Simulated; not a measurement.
# HfO₂: electron bands

A single layer of HfO₂ with a hexagonal cell, 1.9 Å from its lowest to its highest nuclei, with a = 3.252 Å in the plane. The bands below were calculated with the PBE functional and spin–orbit coupling (a plane-wave cutoff of 420 eV and 9 × 9 × 1 k-points). Dots are the computed points. Zero is the top of the valence band.

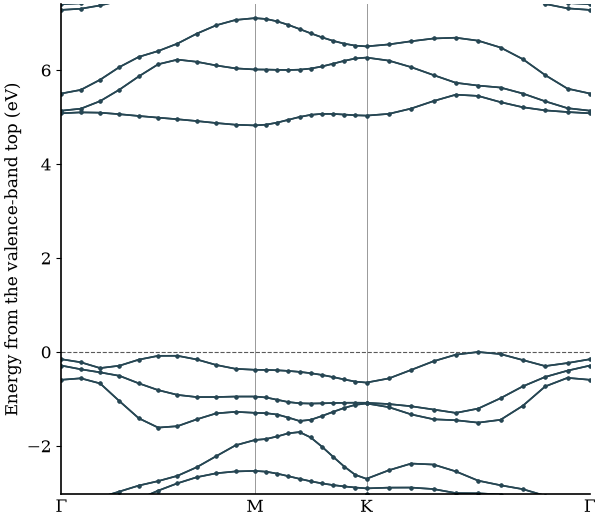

On the lines shown, the highest filled state is between Γ and K (about 50 % of the way from Γ), the lowest empty one at M. That makes an indirect gap of 4.82 eV. Vertical transitions start at 5.04 eV, between M and Γ (about 40 % of the way from M). Gaps from PBE tend to fall short of measured ones, often by a third or more.

Cost of the run (SCF and bands, PBE, spin-orbit, HfO2, 3 atoms, k-mesh 9×9×1, cutoff 420 eV): 26 s of wall time on 4 threads of Arm Neoverse V2, shared host.
